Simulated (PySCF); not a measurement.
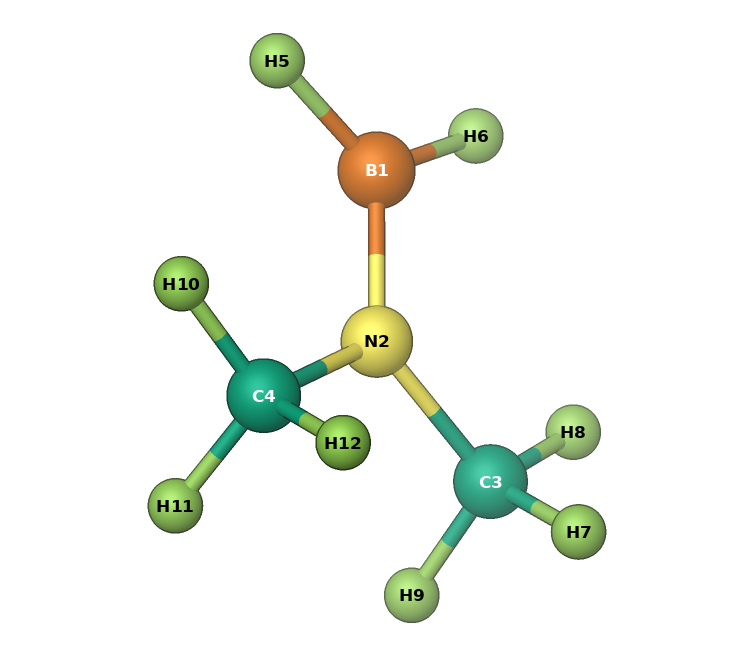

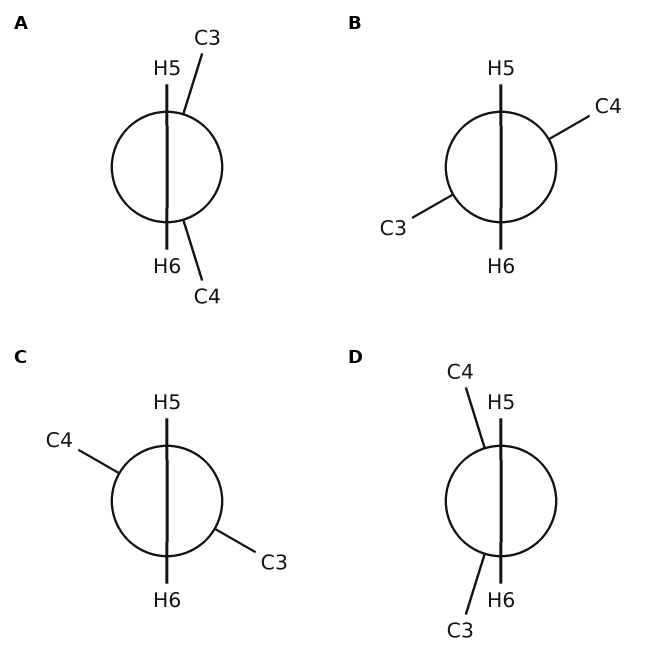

Atoms fade into the background with distance from the viewer. Bonds that would overlap in a projection are set slightly apart. The computed structure is the end point of a PBE0-D3(BJ)/def2-SVP optimisation. No frequency run is at hand to confirm it as a minimum.

Which Newman projection shows the view along B1–N2, with B1 in front?

Answer. D. The torsion angle H5–B1–N2–C3 is 180°, antiperiplanar (anti).

The PBE0-D3(BJ)/def2-SVP geometry optimisation behind this (12 atoms in its input) needed 15 s of wall time on one thread of Arm Neoverse V1, with a peak memory of 0.39 GiB. The host was shared, so the time is rough.
